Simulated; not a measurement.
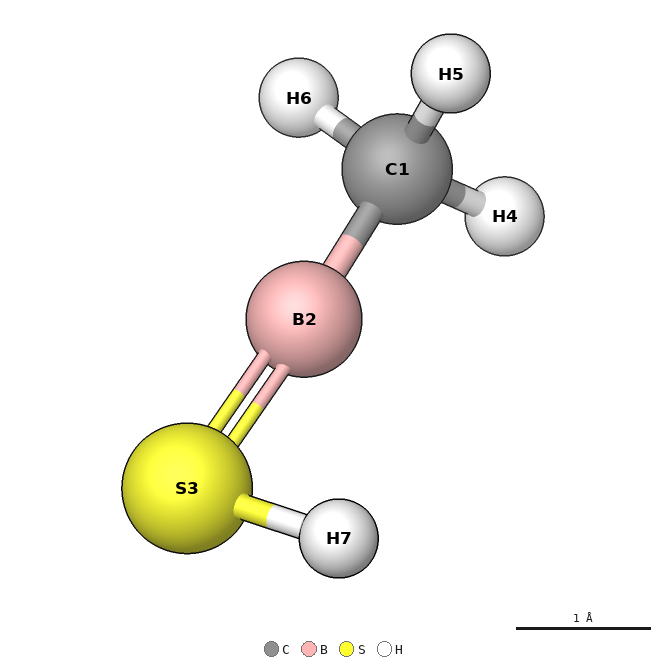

The atoms are numbered. The species has charge +1 and is a spin singlet. The computed structure is the end point of a PBE0-D4/def2-TZVP optimisation. No frequency run is at hand to confirm it as a minimum.

List the bonds and their lengths.

```tsv
bond	length (Å)	order
C1–B2	1.478	single
C1–H4	1.097	single
C1–H5	1.097	single
C1–H6	1.103	single
B2–S3	1.698	double
S3–H7	1.361	single
```

The PBE0-D4/def2-TZVP relaxation behind this (7 atoms in its input) took 54 s of wall time on 2 threads of Arm Neoverse V1. The host was shared, so the time is rough. The program was a development build.
